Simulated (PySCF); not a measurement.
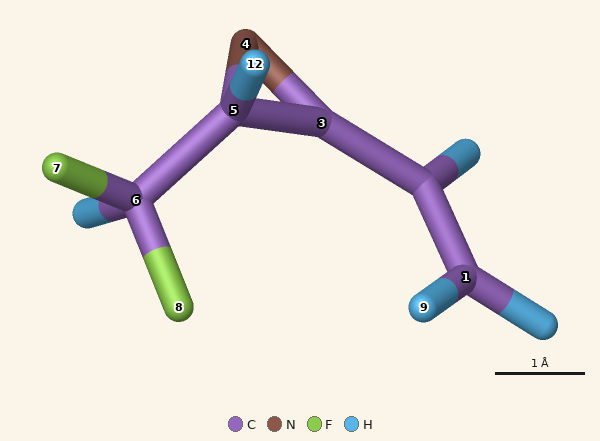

**Figure 1.** The structure as given in the input (stick view, seen at a tilt; atoms are numbered from 1 in the order of the input). Bond lengths as drawn: C–C 1.33 to 1.51 Å, C–F 1.35 to 1.37 Å, C–H 1.08 to 1.10 Å and C–N 1.26 to 1.49 Å.

**NMR shielding calculation, with input and output: C5H5F2N**

- system: C5H5F2N
- method: GIAO PBE0/pcSseg-1 NMR shielding, non-relativistic, gas phase (PySCF 2.14.0)

The geometry comes from this level: GFN2-xTB. It belongs to a series of runs on one base structure; here: PBE0/pcSseg-1; damp 0.3. Figures and captions count atoms from 1; the log counts them from 0 in places.

## Input
```
{"job": {"kind": "nmr", "xc": "PBE0", "basis": "pcSseg-1", "pop": false, "scf": {"damp": 0.3}}, "charge": 0, "multiplicity": 1}
C     -2.133877     0.395463    -0.322428
C     -1.561269    -0.806672    -0.268673
C     -0.216178    -0.967095     0.147551
N      0.781337    -1.725074     0.305907
C      0.963575    -0.293066     0.683224
C      1.807321     0.572952    -0.213946
F      2.914219     1.008256     0.426798
F      1.127052     1.702593    -0.575992
H     -1.591526     1.287806    -0.053937
H     -3.151778     0.521121    -0.649312
H     -2.086950    -1.710762    -0.545324
H      1.027535    -0.048379     1.737542
H      2.116152     0.063343    -1.139567
```

The first line tells a small driver script what to run in PySCF; the rest is the geometry in Å.

Machine: 1 CPU thread, shared host.

Run as:
```bash
OMP_NUM_THREADS=1 python <driver script> task.json out
```

## Output
```
damping 0.30 in the first 6 cycles
final grid: 117104 points
cycle   1  E = -447.2786030254  dE =  1.317e+00  |g| = 6.898e-01  |ddm| = 3.326e+00
cycle   2  E = -447.3194759005  dE = -4.087e-02  |g| = 5.123e-01  |ddm| = 7.175e-01
cycle   3  E = -447.3302337248  dE = -1.076e-02  |g| = 4.210e-01  |ddm| = 5.433e-01
cycle   4  E = -447.3292680266  dE =  9.657e-04  |g| = 4.060e-01  |ddm| = 5.117e-01
cycle   5  E = -447.3206351305  dE =  8.633e-03  |g| = 4.469e-01  |ddm| = 5.573e-01
cycle   6  E = -447.1748260665  dE =  1.458e-01  |g| = 9.075e-01  |ddm| = 9.517e-01
cycle   7  E = -446.6677218770  dE =  5.071e-01  |g| = 1.831e+00  |ddm| = 1.863e+00
cycle   8  E = -447.3580637731  dE = -6.903e-01  |g| = 1.307e-01  |ddm| = 1.187e+00
cycle   9  E = -447.3602557313  dE = -2.192e-03  |g| = 7.797e-02  |ddm| = 1.464e-01
cycle  10  E = -447.3615751449  dE = -1.319e-03  |g| = 1.274e-02  |ddm| = 7.781e-02
cycle  11  E = -447.3616116887  dE = -3.654e-05  |g| = 5.079e-03  |ddm| = 1.343e-02
cycle  12  E = -447.3616176528  dE = -5.964e-06  |g| = 8.791e-04  |ddm| = 3.605e-03
cycle  13  E = -447.3616177906  dE = -1.378e-07  |g| = 3.472e-04  |ddm| = 9.177e-04
cycle  14  E = -447.3616178132  dE = -2.262e-08  |g| = 9.903e-05  |ddm| = 3.430e-04
cycle  15  E = -447.3616178154  dE = -2.159e-09  |g| = 2.486e-05  |ddm| = 9.654e-05
cycle  16  E = -447.3616178155  dE = -1.361e-10  |g| = 6.862e-06  |ddm| = 2.647e-05
converged SCF energy = -447.3616178155

GIAO shielding tensors (ppm)
atom      isotropic    diamagn.    paramagn.     s11        s22        s33       span
  0 C       37.924     256.035    -218.112    -78.364     25.390    166.744    245.108
  1 C       59.711     255.595    -195.883    -54.219     64.954    168.398    222.617
  2 C       14.382     257.450    -243.068   -150.208     49.863    143.492    293.700
  3 N      -62.637     330.459    -393.096   -379.472    -80.671    272.231    651.703
  4 C      152.899     254.524    -101.625     95.505    125.140    238.051    142.547
  5 C       58.268     239.684    -181.416     41.107     65.750     67.945     26.838
  6 F      301.659     469.352    -167.694    200.018    330.993    373.965    173.948
  7 F      300.322     476.099    -175.777    166.435    346.849    387.684    221.249
  8 H       24.810      32.488      -7.678     21.713     23.975     28.743      7.030
  9 H       24.784      28.221      -3.436     22.159     24.617     27.576      5.417
 10 H       24.364      28.747      -4.383     22.398     23.563     27.130      4.732
 11 H       29.639      31.562      -1.924     24.689     27.389     36.839     12.150
 12 H       26.399      28.117      -1.719     24.559     25.472     29.165      4.606
```

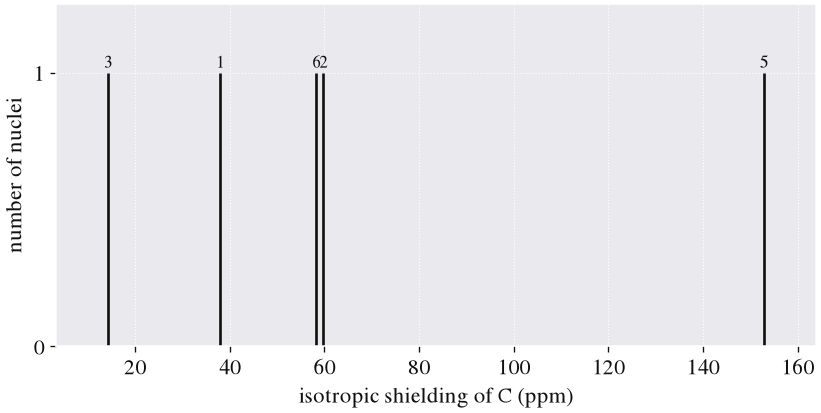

**Figure 2.** Isotropic shieldings of the carbon nuclei in this fixed geometry, labelled by atom number; shielding grows to the right, so chemical shift grows to the left. The least shielded is C3 (14.4 ppm), the most shielded C5 (152.9 ppm).

## Results in brief

```tsv
quantity	value
outcome	converged
total energy	−447.361618 hartree
HOMO	−8.03 eV
LUMO	−2.15 eV
dipole moment	3.38 D
isotropic shielding, C	14.4 to 152.9 ppm
isotropic shielding, N	−62.6 ppm
isotropic shielding, F	300.3 to 301.7 ppm
isotropic shielding, H	24.4 to 29.6 ppm
wall time	56 s
peak memory	0.72 GiB
```

## Notes

Settings chosen away from the usual ones: PBE0/pcSseg-1; damp 0.3.
